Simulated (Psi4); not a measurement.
# CsNa (NaCs) at OMP2/def2-TZVPPD (core potential, density fitting for correlation)

What is the vertical ionisation energy of CsNa (NaCs) at OMP2/def2-TZVPPD (core potential, density fitting for correlation)? 

The calculation is run with Psi4 1.11.

2 further runs of the same task are left out: 2 set aside as unsound or not needed.

## 1. The system as given

The species is CsNa (2 atoms), meant as a singlet with charge 0. As SMILES, `[Na][Cs]`. The shape is that of a PBE0-D4/def2-TZVP optimisation.

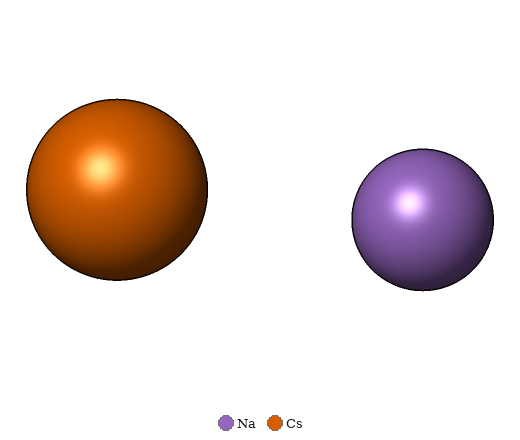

Viewed from a chosen angle; sodium purple, caesium orange.

## 2. The energy at OMP2/def2-TZVPPD (core potential, density fitting for correlation)

csna.dat reads:

```
memory 2200 MB

molecule {
  Na
  Cs 1 r2

  r2 = 3.9049
  symmetry c1
  no_reorient
  no_com
}

set reference rhf
set puream true
set e_convergence 1e-09
set d_convergence 1e-08
set scf_type pk
set num_frozen_docc 1

e_tot, wfn = energy("omp2/def2-TZVPPD", return_wfn=True)
print_variables()
```

On the command line:

```
$ psi4 -i csna.dat -o csna.out -n 1
```

csna.out, shortened:

```text
[...]
    !!!  WARNING: ECP capability is in beta. Please check occupations closely.  !!!
[...]
  Running in c1 symmetry.
[...]
  Nuclear repulsion =   13.416103832705065
[...]
  Multiplicity = 1
[...]
  Nalpha       = 10
  Nbeta        = 10
[...]
    Number of basis functions: 74
[...]
   @RHF iter   1:  -181.65214987321059   -5.05236e-01   1.96603e-03 ADIIS/DIIS
[...]
   @RHF iter  10:  -181.70384227065654   -1.29603e-11   6.09958e-09 DIIS
[...]
    Orbital Energies [Eh]
    ---------------------
    Doubly Occupied:
       1A    -40.439418     2A     -2.760504     3A     -1.481185
       4A     -1.480796     5A     -1.480796     6A     -1.319093
       7A     -0.682457     8A     -0.682457     9A     -0.680926
      10A     -0.135380
[...]
  @RHF Final Energy:  -181.70384227065654
   => Energetics <=
    Nuclear Repulsion Energy =             13.4161038327050655
    One-Electron Energy =                -287.9538651108343856
    Two-Electron Energy =                  92.8339190074727725
    Total Energy =                       -181.7038422706565370
[...]
 Multipole Moments:
 ------------------------------------------------------------------------------------
     Multipole            Electronic (a.u.)      Nuclear  (a.u.)        Total (a.u.)
 ------------------------------------------------------------------------------------
 L = 1.  Multiply by 2.5417464519 to convert [e a0] to [Debye]
 Dipole X            :          0.0000000            0.0000000            0.0000000
 Dipole Y            :         -0.0000000            0.0000000           -0.0000000
 Dipole Z            :         61.7896238          -59.4070132            2.3826106
 Magnitude           :                                                    2.3826106
[...]
	Warning: cc_lambda option is changed to TRUE
	For this residual convergence, default PCG convergence is:     1.00e-07
[...]
	DF-MP2 Total Energy (a.u.)         :  -182.02723924265462
[...]
	DF-MP2 Total Energy (a.u.)         :  -182.02937907731601
[...]
	DF-OMP2 Total Energy (a.u.)        :  -182.02937907731234
[...]
```

Run time: 63 s. Hardware: 1 thread of Intel Xeon at 2.50GHz (Skylake/Cascade Lake), shared host; peak memory 0.27 GiB.

## 3. The doublet cation, same level

run.py reads:

```python
import psi4

psi4.set_memory(2200000000)
psi4.set_num_threads(1)
psi4.set_output_file('csna.out', False)

geom = psi4.geometry("""
1 2
Na
Cs 1 3.9049
symmetry c1
no_reorient
no_com
""")

options = {'basis': 'def2-TZVPPD', 'reference': 'uhf', 'puream': True, 'e_convergence': 1e-09, 'd_convergence': 1e-08, 'scf_type': 'pk', 'num_frozen_docc': 1, 'maxiter': 100}
psi4.set_options(options)

e_tot = psi4.energy("omp2")
print('E =', round(e_tot, 9))
for k, v in sorted(psi4.core.scalar_variables().items()):
    print(f'{k:45s} {v:18.10f}')
```

On the command line:

```
$ python run.py
```

csna.out, shortened:

```text
[...]
    !!!  WARNING: ECP capability is in beta. Please check occupations closely.  !!!
[...]
  Running in c1 symmetry.
[...]
  Nuclear repulsion =   13.416103832705065
[...]
  Multiplicity = 2
[...]
  Nalpha       = 10
  Nbeta        = 9
[...]
    Number of basis functions: 74
[...]
   @UHF iter   1:  -181.54126478611971   -3.94351e-01   1.50113e-03 DIIS/ADIIS
[...]
   @UHF iter  12:  -181.58451752643117   -1.35856e-11   7.61860e-09 DIIS
[...]
   @S^2 Observed:                7.501967782E-01
[...]
  @UHF Final Energy:  -181.58451752643117
   => Energetics <=
    Nuclear Repulsion Energy =             13.4161038327050655
    One-Electron Energy =                -284.7583980467119318
    Two-Electron Energy =                  89.7577766875757135
    Total Energy =                       -181.5845175264311706
  UHF NO Occupations:
  HONO-2 :    8  A 1.9999880
  HONO-1 :    9  A 1.9999374
[...]
 Multipole Moments:
 ------------------------------------------------------------------------------------
     Multipole            Electronic (a.u.)      Nuclear  (a.u.)        Total (a.u.)
 ------------------------------------------------------------------------------------
 L = 1.  Multiply by 2.5417464519 to convert [e a0] to [Debye]
 Dipole X            :         -0.0000000            0.0000000           -0.0000000
 Dipole Y            :          0.0000001            0.0000000            0.0000001
 Dipole Z            :         58.5443485          -59.4070132           -0.8626647
 Magnitude           :                                                    0.8626647
[...]
	Warning: cc_lambda option is changed to TRUE
	For this residual convergence, default PCG convergence is:     1.00e-07
[...]
	DF-SCS-MP2 Total Energy (a.u.)     :  -181.87274683031717
	DF-SOS-MP2 Total Energy (a.u.)     :  -181.86765348746505
[...]
	DF-SCS-OMP2 Total Energy (a.u.)    :  -181.87367596935312
	DF-SOS-OMP2 Total Energy (a.u.)    :  -181.84654358268349
	DF-SCS(N)-OMP2 Total Energy (a.u.) :  -181.72660566873049
[...]
	DF-OMP2 Total Energy (a.u.)        :  -181.88407459009588
[...]
```

Run time: 2.2 min. Hardware: 1 thread of Intel Xeon at 2.50GHz (Skylake/Cascade Lake), shared host; peak memory 0.27 GiB.

## 4. Outcome

At OMP2/def2-TZVPPD (core potential, density fitting for correlation), 1 core orbital frozen:

| quantity | value |
| --- | --- |
| singlet CsNa: total energy | -182.02938 Eh |
| singlet CsNa: HOMO energy (Hartree–Fock orbitals) | -3.68 eV |
| singlet CsNa: LUMO energy (Hartree–Fock orbitals) | -0.07 eV |
| singlet CsNa: HOMO–LUMO gap (Hartree–Fock orbitals) | 3.62 eV |
| singlet CsNa: correlation energy (1 core orbital frozen) | -325.5 mEh |
| doublet cation: total energy | -181.88407 Eh |
| doublet cation: HOMO energy (Hartree–Fock orbitals) (highest over α and β) | -8.83 eV |
| doublet cation: LUMO energy (Hartree–Fock orbitals) (lowest over α and β) | -3.13 eV |
| doublet cation: correlation energy (1 core orbital frozen) | -299.6 mEh |
| doublet cation: ⟨S²⟩ of the reference determinant | 0.750 |
| vertical ionisation energy (to the doublet cation) | 3.954 eV |

**Reading.** The vertical ionisation energy comes to 3.95 eV (91 kcal/mol).
